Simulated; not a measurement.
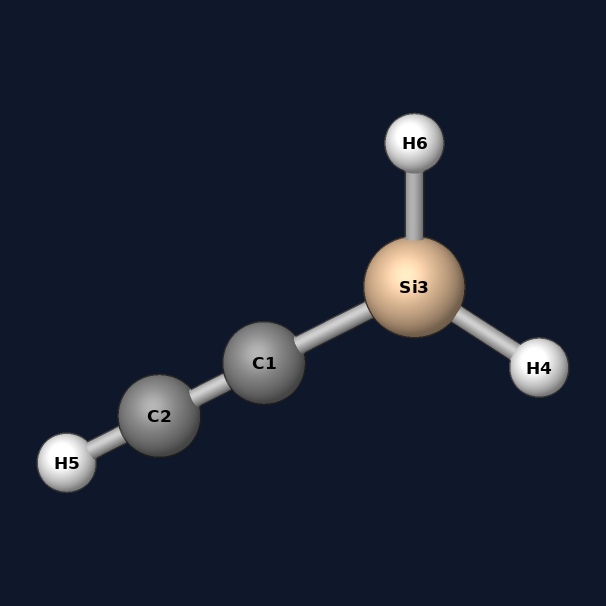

The questions are on Mulliken charges. State: charge +1, singlet. Computed geometry: PBE0-D4/def2-TZVP optimisation. No frequency run is at hand to confirm it as a minimum. Level of theory: RKS PBE0-D4/def2-TZVP.

Question: Which atom carries the highest charge (most positive or least negative)?

Answer: Si3 (0.59 e).

Question: And the lowest?

Answer: C1 (−0.13 e).

List the Mulliken charges.

| atom | value (e) |
| --- | --- |
| C1 | −0.13 |
| C2 | 0.01 |
| Si3 | 0.59 |
| H4 | 0.14 |
| H5 | 0.26 |
| H6 | 0.14 |

Mulliken values depend strongly on the basis set and can even reverse the polarity of a bond.

Time and hardware: the PBE0-D4/def2-TZVP run behind this (6 atoms in its input) took 8.5 s of wall time on 2 threads of Intel Xeon Platinum 8259CL. The host was shared, and the program was a development build.
